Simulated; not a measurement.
# Bands, cutoff and cost in G0W0 for SnS2 (2H monolayer), part 2 of 2

How do accuracy and time trade against each other in G0W0 on SnS2 (2H monolayer)?

G0W0 on PBE, plane waves, PAW; PAW set soft_1. Known limits of the many-body steps: not at the basis limit; coarse mesh for a sheet; no spin-orbit coupling.

So far. Step 4 (651 empty bands, screening to 90 eV): Against the run with 6×6×1 mesh, 302 empty bands, screening to 54 eV, PAW set soft_1 files, the gap moves by +0.03 eV.

### Step 5. Changing the k mesh: 3×3×1 mesh, 302 empty bands, screening to 54 eV, PAW set soft_1 files

Only the mesh changes. It samples the long-range screening, which converges on its own terms. Bands and cutoff differ from the step before, so it is read against an earlier run that matches them.

The input, input.yaml:

```yaml
crystal:
  lattice:
    - [3.614401902, 0.0, 0.0]
    - [-1.807200951, 3.1301638666, 0.0]
    - [0.0, 0.0, 29.7]
  atoms:
    - { symbol: Sn, position: [0.3333333333, 0.6666666667, 0.5] }
    - { symbol: S, position: [0.6666666667, 0.3333333333, 0.5544052191] }
    - { symbol: S, position: [0.6666666667, 0.3333333333, 0.4455947809] }
  periodic: [true, true, false]
kpoints:
  mp_grid: { grid: [3, 3, 1] }
hamiltonian:
  xc: pbe
  pseudopotentials: { kind: paw, paw: { folder: soft_1 } }
scf:
  occupations: { method: fixed }
gw:
  n_empty_bands: 302
  ecut_chi: 54.0
  qp_bands: [v2, c2]
  qp_kpoints: band_edges
  screening: { model: contour_deformation }
```

The run is started by

```sh
> dft run input.yaml --threads 4 --pin off --max-ram 17510MiB --backend cpu --events-out ev --progress --plain --runs-dir out
```

Numbers of over 12 decimals in the logs are rounded to 6 here.

What it wrote:

```text
[...]
Crystal: 3 atoms, lattice volume = 336.016 Å³
Basis set: ecut = 420 eV, 6435 PW (Γ)
Bands: 17, of which v1, the nominal top of the filled ones, is band 13 counted from 1 (12 counted from 0)
Symmetry: 12 space group operations
[...]
k-points: 3 of 9 (time reversal used)
[...]
1    14     -5.0426   -10.8898    -3.2333   -14.7176  0.7155    -4.4341    -4.4481  root
     1    15     -3.1624    -7.9033    -3.9144   -12.2035  0.7232    -2.7701    -2.7766  root
     2    12     -8.4932   -16.8463     2.7699   -13.8813  0.6268    -8.6914    -8.6883  root
     2    13     -6.5036   -17.8887     2.4498   -15.2311  0.6877    -6.7132    -6.7115  root
     2    14     -4.7413   -11.3143    -3.1151   -15.0509  0.7109    -4.1035    -4.1198  root
     2    15     -3.4237    -8.1422    -3.7172   -12.2688  0.7156    -3.0068    -3.0143  root
[key lines of the parts left out:]
SCF converged after 9 iterations
Free energy (F): -7828.295320 eV
Fermi energy:    -6.329360 eV
```

Elapsed: 30 s, on 4 threads of Arm Neoverse V1, shared host; peak memory 2 GiB; 1.8 min of CPU time.

This step gave:

| Property | Result |
| --- | --- |
| bands summed | 315 |
| plane waves in the screening matrix | 299 |
| G0W0 gap on the mesh | 1.742 eV |
| k of the valence top | 0, 0, 0 |
| k of the conduction bottom | 0, 0, 0 |
| starting gap on the mesh | 1.038 eV |
| least direct G0W0 gap on the computed points | 1.742 eV |

Against the run with 6×6×1 mesh, 302 empty bands, screening to 54 eV, PAW set soft_1 files, the gap moves by −0.19 eV, while the start moved by +0.26 eV. A band edge is found at another k point on this mesh.

### Step 6. Changing the k mesh: 9×9×1 mesh, 302 empty bands, screening to 54 eV, PAW set soft_1 files

input.yaml: that of step 5 with these lines changed.

```diff
@@ -11,3 +11,3 @@
 kpoints:
-  mp_grid: { grid: [3, 3, 1] }
+  mp_grid: { grid: [9, 9, 1] }
 hamiltonian:
```

What it wrote:

```text
[...]
Crystal: 3 atoms, lattice volume = 336.016 Å³
Basis set: ecut = 420 eV, 6435 PW (Γ)
Bands: 17, of which v1, the nominal top of the filled ones, is band 13 counted from 1 (12 counted from 0)
Symmetry: 12 space group operations
[...]
k-points: 12 of 81 (time reversal used)
[...]
1    15     -1.9406    -7.9175    -3.9646   -12.6925  0.7544    -1.1162    -1.1302  root
[...]
11    12     -8.5775   -17.0077     2.5954   -13.9013  0.6702    -9.0970    -9.0885  root
    11    13     -6.5755   -18.0749     2.3008   -15.2628  0.7159    -7.0949    -7.0868  root
    11    14     -4.8060   -11.1755    -2.9327   -15.0688  0.7399    -3.8184    -3.8454  root
    11    15     -3.4667    -8.0316    -3.4877   -12.2743  0.7462    -2.6927    -2.7117  root
[key lines of the parts left out:]
SCF converged after 8 iterations
Free energy (F): -7828.700773 eV
Fermi energy:    -6.425846 eV
```

It took 6.4 min on 4 threads; peak memory 2.6 GiB; 25 min of CPU time.

This step gave:

```
bands summed                                 : 315
plane waves in the screening matrix          : 299
G0W0 gap on the mesh                         : 2.088 eV
k of the valence top                         : 0, 0, 0
k of the conduction bottom                   : 0, 0.4444, 0
starting gap on the mesh                     : 0.8530 eV
least direct G0W0 gap on the computed points : 2.268 eV
```

Against the run with 3×3×1 mesh, 302 empty bands, screening to 54 eV, PAW set soft_1 files, the gap moves by +0.35 eV, while the start moved by −0.18 eV. A band edge is found at another k point on this mesh.

### Step 7. The runs together

Times are wall times on 4 threads of Arm Neoverse V1, shared host, good to a factor of about two.

```tsv
mesh	files	frequency	bands summed	cutoff (eV)	start (eV)	G0W0 (eV)	time	host memory (GiB)
6×6×1	PAW set soft_1	contour deformation	120	27	0.779	1.941	25 s	1.0
6×6×1	PAW set soft_1	contour deformation	315	54	0.779	1.931	2 min	2.7
6×6×1	PAW set soft_1	contour deformation	664	90	0.779	1.963	10 min	7.5
3×3×1	PAW set soft_1	contour deformation	315	54	1.038	1.742	30 s	2.0
9×9×1	PAW set soft_1	contour deformation	315	54	0.853	2.088	6.4 min	2.6
```

The parts of the quasiparticle energy at the two band edges (eV; QP = start + Σx + Σc − Vxc):

```tsv
run	edge	start	Σx	Σc	Vxc	Z	QP
120 bands	valence top	-6.42	-17.99	2.16	-15.78	0.72	-6.47
120 bands	conduction bottom	-5.64	-10.86	-2.36	-14.32	0.75	-4.53
315 bands	valence top	-6.42	-17.99	1.87	-15.78	0.71	-6.76
315 bands	conduction bottom	-5.64	-10.86	-2.65	-14.32	0.74	-4.83
664 bands	valence top	-6.42	-17.99	1.63	-15.78	0.71	-7.00
664 bands	conduction bottom	-5.64	-10.86	-2.86	-14.32	0.74	-5.04
```

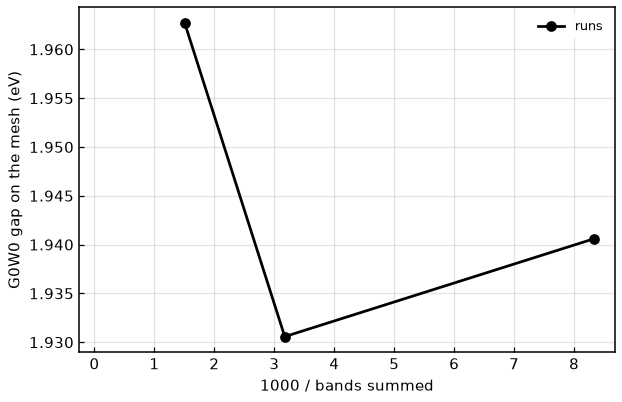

The gap against one over the number of bands.

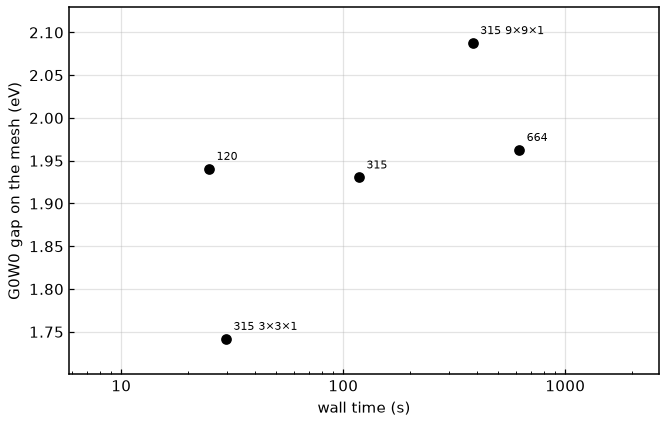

Result against wall time.

### Step 8. Summary of results

- 120 bands, 27 eV: 1.941 eV
- 315 bands, 54 eV: 1.931 eV
- 664 bands, 90 eV: 1.963 eV
- mesh and start: 6×6×1, PBE

From 120 to 664 bands the gap moves by +0.02 eV while the time grows 25-fold. Σc changes by −0.53 eV at the valence top and −0.51 eV at the conduction bottom, so the levels themselves move more than the gap between them. The gap turns back along the series, so no limit is drawn from it. On the 3×3×1 mesh in place of 6×6×1 the gap differs by −0.19 eV, of which +0.26 eV is already in the start. On the 9×9×1 mesh in place of 6×6×1 the gap differs by +0.16 eV, of which +0.07 eV is already in the start. The mesh in the plane is coarse for a sheet; gap and any exciton binding can still move on denser ones. The many-body steps are scalar-relativistic: spin-orbit coupling is not in them.

[Paths, hosts, dates, memory and timing lines, banners, echoed tables and standing remarks are left out of the program output.]

[Logs are printed without paths, hosts, clocks, repeated set-up lines and the standing remarks that a program may print on its own settings, such as how far it seeks lower states.]

[Runs of the session that timed out or met a known fault of the program may be left out.]

[Cells called generated may have been cut or substituted from an entry of the Crystallography Open Database or the Materials Project.]

[Hosts, paths, dates, database ids (printed as entryN), source tags and the programs' standing remarks are cut or masked in the printed files.]
